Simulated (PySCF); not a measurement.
# C4H7FO4Si: what the fields show

The calculation's input:

```
{"job": {"kind": "nmr", "xc": "PBE0", "basis": "pcSseg-1"}, "charge": 0, "multiplicity": 1}
O     -2.533349     1.457214     0.180305
C     -2.907046     0.366122     0.472743
O     -2.201124    -0.766382     0.438647
C     -0.837222    -0.726189     0.120497
F     -0.458234    -2.029165     0.217290
C     -0.372776    -0.039802    -1.160562
C      0.434805     0.846399    -0.185299
O      1.773359     0.799574    -0.303174
Si     2.763780    -0.259923     0.479134
O     -0.080776     0.092152     0.937830
H     -3.922789     0.111146     0.811906
H     -1.141234     0.457364    -1.741702
H      0.251763    -0.678215    -1.778764
H      0.094815     1.886414    -0.120523
H      3.995810     0.179700    -0.158523
H      2.422614    -1.646950     0.159357
H      2.710605    -0.037430     1.919851
```

Launched as:

```sh
OMP_NUM_THREADS=1 python probes_run.py task.json out
```

Geometry: GFN2-xTB.

The calculation used PBE0/pcSseg-1, SCF density, gas phase, non-relativistic in PySCF.

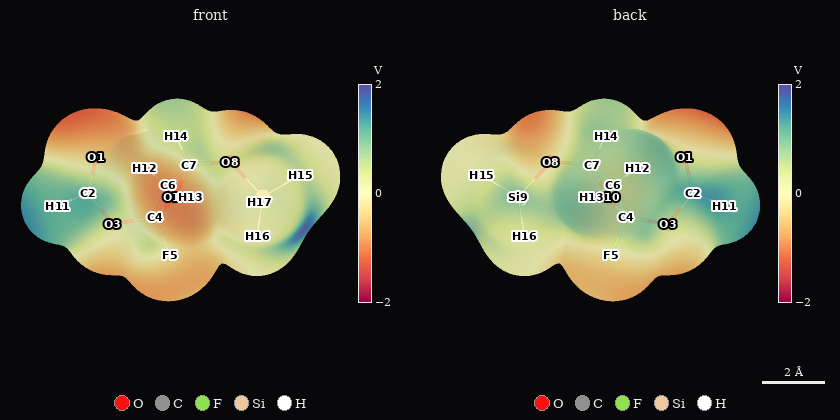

Figure 1. The molecular electrostatic potential painted on the density surface at 0.002 e/bohr³, seen from the front and from behind; the colour scale runs from red (negative) to blue (positive).

Question: Which sites attract a positive test charge, and which a negative one?

Answer: A positive charge is drawn to the negative regions and a negative charge to the positive ones. The most negative region (about −1.2 V) lies over O1, the most positive (about +1.7 V) over Si9. O1 is a likely acceptor of a hydrogen bond.

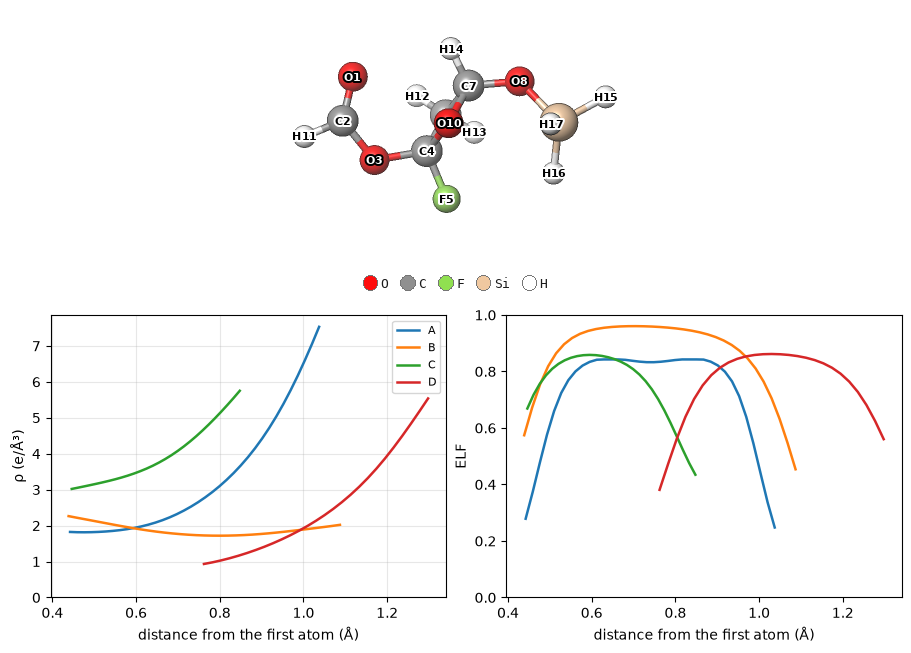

Figure 2. Electron density and electron localisation function along straight lines between neighbouring atoms. The curves leave out the atomic cores. The structure is drawn too.

Question: Which curve belongs to which contact (C–C, C–F, C–O and Si–O)? The first atom named is at distance zero.

Answer: Curve A: C–F (1.36 Å): the density is about 2.2 e/Å³ at the midpoint, with its minimum of 1.8 e/Å³ about 0.5 Å from C; the ELF peaks at about 0.85 between the atoms, as expected for a shared but strongly polarised pair. Curve B: C–C (1.53 Å): the density is about 1.7 e/Å³ at the midpoint; the ELF peaks at about 0.95 between the atoms (a covalent bond). Curve C: C–O (1.19 Å): the density is about 3.4 e/Å³ at the midpoint; the ELF peaks at about 0.85 between the atoms (a short, multiple covalent bond). Curve D: Si–O (1.65 Å): the density is about 1.1 e/Å³ at the midpoint; the ELF peaks at about 0.85 between the atoms, as expected for a polar covalent bond.

The PBE0/pcSseg-1 NMR shielding run behind this (17 atoms in its input) took 59 s (wall time) on one thread of Arm Neoverse V1, with a peak memory of 0.94 GiB. The host was shared with other jobs, which can slow a run.
